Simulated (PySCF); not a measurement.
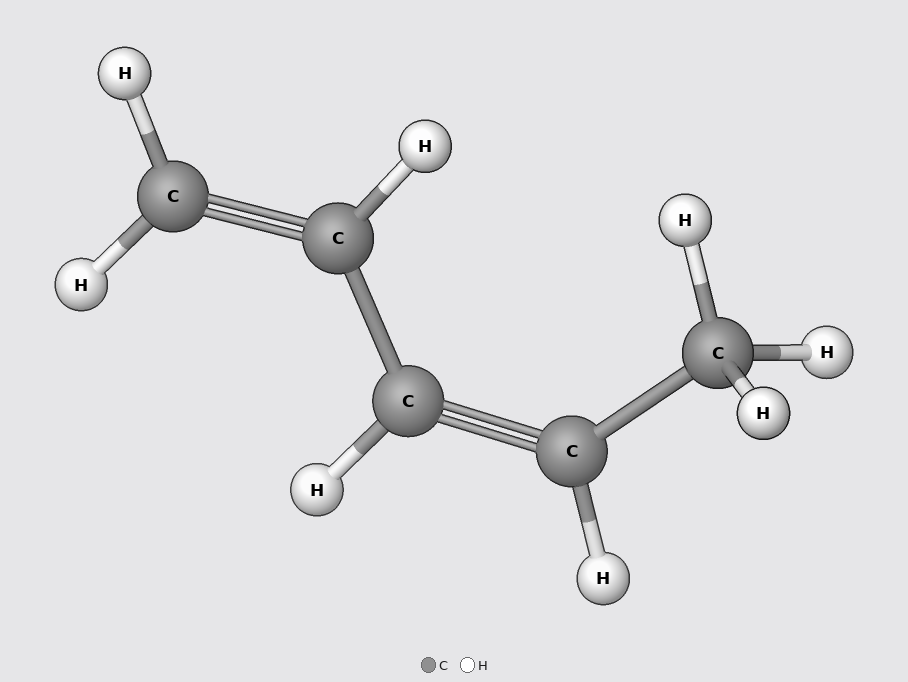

The picture shows a molecular structure as a ball-and-stick model.

The geometry was computed by an optimisation with PBE0-D3(BJ)/def2-TZVP. No frequency run is at hand to confirm it as a minimum.

**Which formula does it have?**

C₅H₈, 13 atoms: 5 carbon and 8 hydrogen.

**Describe its rings.**

It has no ring.

**What is its SMILES?**

C=C/C=C\C

The parts below concern this one geometry. Atoms keep their numbers from picture to picture.

Electronic properties

No frequency run is at hand to confirm it as a minimum. Level of theory: ωB97X-D/aug-cc-pVTZ, gas phase (PySCF 2.14.0). Excitations: vertical, linear response.

**What is the dipole moment?**

0.59 D.

**What is the LUMO energy (Kohn–Sham orbital)?**

0.88 eV.

**Give the mean static polarisability at this level.**

69.7 bohr³.

**Estimate the HOMO energy (Kohn–Sham orbital).**

−8.23 eV.

Charges

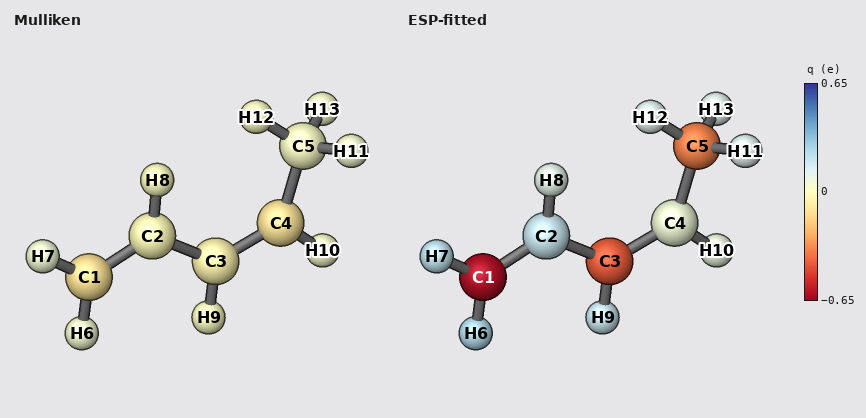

Atomic charges of one calculation by 2 schemes, on one colour scale. No frequency run is at hand to confirm it as a minimum. Method: PBE0/pcSseg-2 (PySCF 2.14.0).

**Which scheme gives the most polar picture (largest mean size of the charges)?**

The ESP-fitted charges are the largest in size here.

**On which atom do the schemes disagree most?**

On C1 (from −0.60 to −0.11 e).

List the charges (e), one line for each set of equivalent atoms.

```
atom  Mulliken  ESP-fitted
  C1     −0.11       −0.60
  C2     −0.01        0.18
  C3     −0.04       −0.42
  C4     −0.10        0.06
  C5      0.02       −0.34
  H6      0.04        0.23
  H7      0.05        0.20
  H8      0.01        0.10
  H9      0.01        0.18
 H10      0.03        0.08
 H11      0.04        0.11
 H12      0.02        0.11
 H13      0.03        0.11
```

NMR shielding

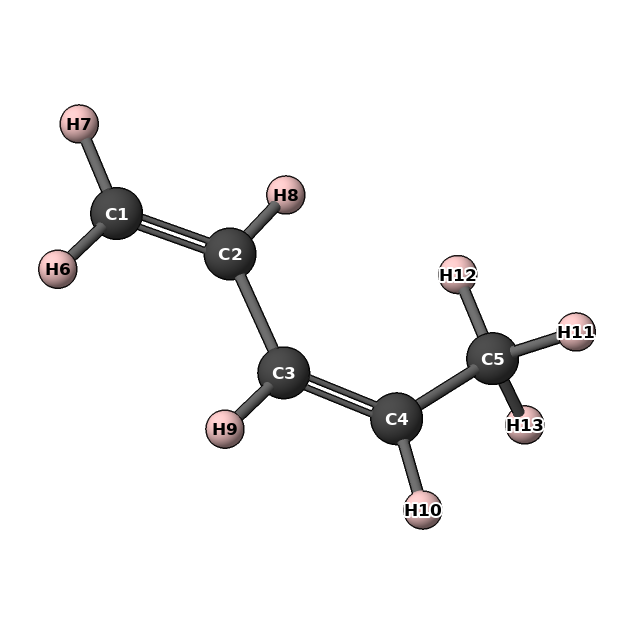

The questions are on isotropic NMR shieldings of the C atoms. No frequency run is at hand to confirm it as a minimum. Method: GIAO PBE0/pcSseg-2 NMR shielding, non-relativistic, gas phase (PySCF 2.14.0).

**Which C atom is the most shielded (lowest chemical shift)?**

C5 (169.8 ppm).

**Which C atom is the least shielded (highest chemical shift)?**

C2 (42.0 ppm).

**How wide is the range of C shifts?**

127.8 ppm.

Give the isotropic NMR shieldings of the C atoms atom by atom.

```
atom  σ (ppm)
  C1     59.5
  C2     42.0
  C3     44.2
  C4     46.1
  C5    169.8
```

Mulliken values depend strongly on the basis set and can even reverse the polarity of a bond.

Wall-clock times with 13 atoms in the input: PBE0/pcSseg-2 NMR shielding, 24 s; PBE0-D3(BJ)/def2-TZVP geometry optimisation, 71 s; TDDFT wB97X-D/aug-cc-pVTZ, 71 s. They ran on 2 threads of Intel Xeon Platinum 8375C. This isn't a like-for-like benchmark. The hosts were shared with other jobs, which can slow a run.
